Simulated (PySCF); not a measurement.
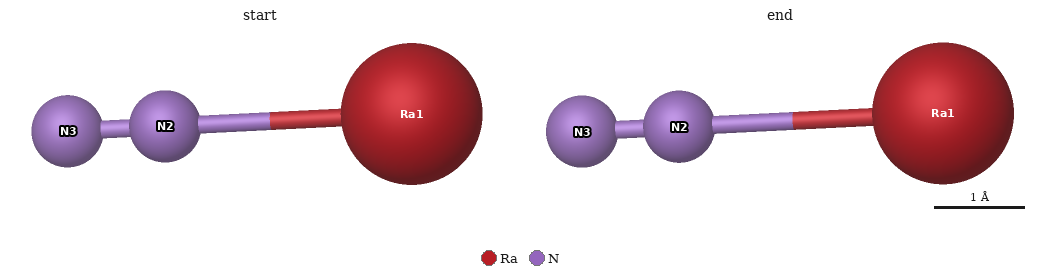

The structure of RaN$_{2}$ (charge +2) before (left) and after (right) a relaxation, at one scale.

The picture is a ball-and-stick view, seen at a tilt.

These are results of RKS r2SCAN, Ra CRENBL with ECP78, N def2-SVP; non-relativistic Hamiltonian with scalar-relativistic core potentials; density fitting in PySCF, not measurements. (symmetry kept (C∞v))

> What changed between the two?

The largest move after the best rigid fit is that of Ra1, 0.13 Å. By element the largest moves are Ra 0.13 Å, N 0.07 Å. Among the contacts that change: Ra1–N2 2.803 → 3.001 Å, N2–N3 1.110 → 1.104 Å. Over 5 geometry steps the energy falls by 0.056 eV. The largest force component goes from 1.5 to 0.0024 eV/Å.

The PySCF run behind this (3 atoms in its input) took 16 s (wall time) on 2 threads of AMD EPYC 7571. The host was shared, so the time is rough.
